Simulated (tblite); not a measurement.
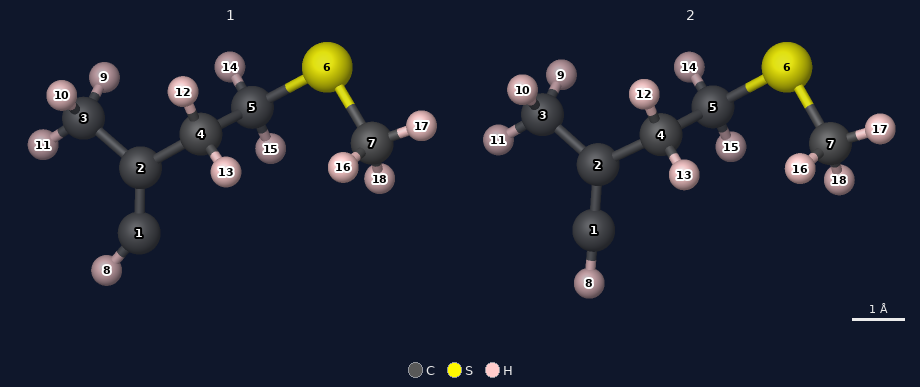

Two geometries of C6H11S (multiplicity 2), drawn at one scale. One is the start of a relaxation, the other its converged end. The picture is a ball-and-stick view, seen at a tilt.

Level of theory: tblite 0.8.0, GFN2-xTB geometry optimisation, gas phase. 

### Which one is relaxed?

Structure 1 is the relaxed one. Over 59 geometry steps the energy falls by 0.186 eV. The largest move after the best rigid fit is that of H8, 0.53 Å. Largest moves by element: H 0.53 Å, C 0.14 Å, S 0.01 Å. Near-neighbour distances that change, for instance: C2–C3 1.488 → 1.521 Å, C3–H11 1.106 → 1.086 Å, C1–C2 1.310 → 1.294 Å, C7–H17 1.095 → 1.085 Å. Among the angles between lasting bonds that change: C2–C1–H8 178.9° → 139.9°, H12–C4–H13 105.0° → 108.6°, H14–C5–H15 106.0° → 109.1°. Cost: 0.31 s on 1 thread of Arm Neoverse V2, on a shared host.
